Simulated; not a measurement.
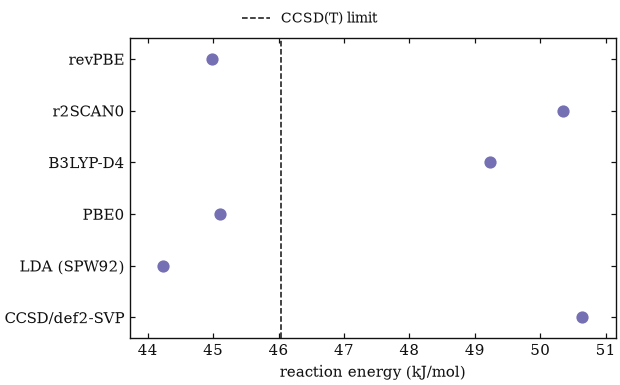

Electronic reaction energy of CH₃ClF₂SSi (CS[Si](F)(F)Cl) + HCl (Cl) → CH₃Cl₂FSSi (CS[Si](F)(Cl)Cl) + HF (F) (SMILES in brackets) at several levels (functionals in def2-TZVPP unless a basis is named), isolated molecules at PBE0-D4 triple-zeta geometries, minima by their frequencies, no zero-point or thermal terms. The line is frozen-core CCSD(T) at the basis limit (MP2 extrapolated from triple and quadruple zeta, plus CCSD(T) less MP2 in a smaller set). No dispersion term is added to revPBE, r2SCAN0 and PBE0. The distance of CCSD/def2-SVP to the limit includes basis error. The limit lies 5.6 kJ/mol from CCSD(T)/def2-TZVPP, so the line itself is uncertain by a part of that.

> What range do the values span, the line included?

From 44.2 kJ/mol (LDA (SPW92)) to 50.6 kJ/mol (CCSD/def2-SVP).

> What do zero-point energy and temperature add?

Zero-point change 3.6 kJ/mol; at 298.15 K and 1 bar the CCSD(T) limit plus thermal terms gives an enthalpy of reaction of 50.6 and a free energy of 51.6 kJ/mol (harmonic PBE0-D4 modes, ideal gas).

Caveats: one conformer of each flexible molecule.
